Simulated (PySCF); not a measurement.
C3H7GeNO (SMILES C/C=N\[C](=O)[GeH3])

```xyz
13

C    -1.9481   -0.6288   -0.2985
C    -1.3139    0.7167   -0.2292
N    -0.2729    1.0075    0.4114
C     0.6670    0.3500    1.0796
O     0.7603    0.1551    2.2659
Ge    2.2451    0.0026   -0.1352
H    -2.0241   -0.9491   -1.3373
H    -2.9589   -0.5751    0.1046
H    -1.3746   -1.3581    0.2695
H    -1.7882    1.5176   -0.7889
H     3.0907   -1.0904    0.4338
H     1.8106   -0.3685   -1.5274
H     3.1026    1.2210   -0.2659
```

Geometry: GFN2-xTB.

Method: CAM-B3LYP/def2-SVPD, SCF density, gas phase (PySCF 2.14.0).

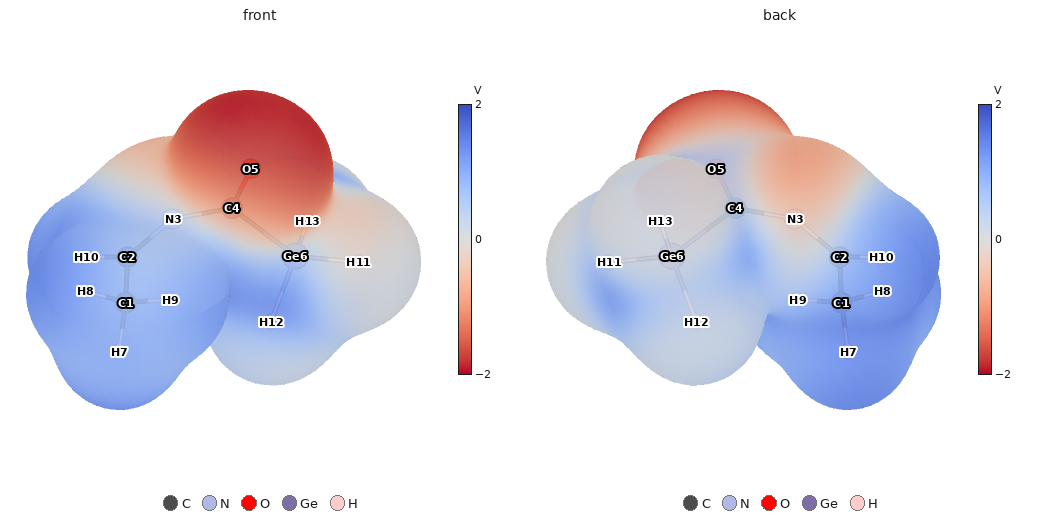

Figure 1. The electrostatic potential painted on the density surface at 0.002 e/bohr³, seen from the front and from behind; the colour scale runs from red (negative) to blue (positive).

### Describe the electrostatic potential map.

The most negative region (about −1.9 V) lies over O5, the most positive (about +1.4 V) over C1, C2, H7 and H10. O5 is a likely acceptor of a hydrogen bond.

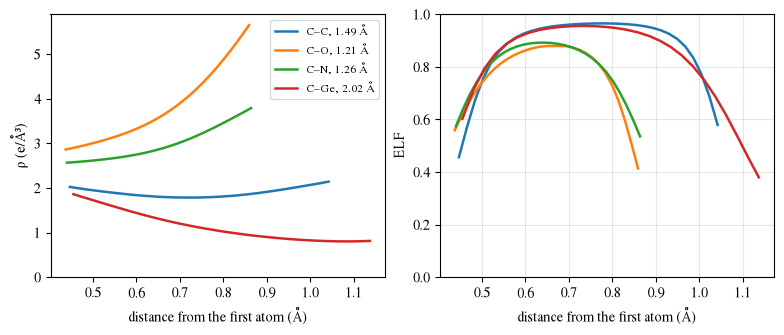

Figure 2. Electron density and ELF along straight lines between neighbouring atoms. The curves leave out the atomic cores.

### Compare the contacts.

C–C (1.49 Å): the density is about 1.8 e/Å³ at the midpoint; the ELF peaks at about 0.95 between the atoms, as expected for a shared electron pair.
C–O (1.21 Å): ρ at the midpoint is about 3.3 e/Å³; the ELF peaks at about 0.90 between the atoms: a multiple bond.
C–N (1.26 Å): the density is about 2.8 e/Å³ at the midpoint; the ELF peaks at about 0.90 between the atoms (a multiple bond).
C–Ge (2.02 Å): ρ is about 0.82 e/Å³ halfway; the ELF peaks at about 0.95 in the valence shell of C, 0.7 Å from its nucleus, and is about 0.75 at the midpoint.

Timing: the TDDFT CAM-B3LYP/def2-SVPD run behind this (13 atoms in its input) took 72 s of wall time on one thread of Arm Neoverse N1, with a peak memory of 0.91 GiB. The host was shared with other jobs.
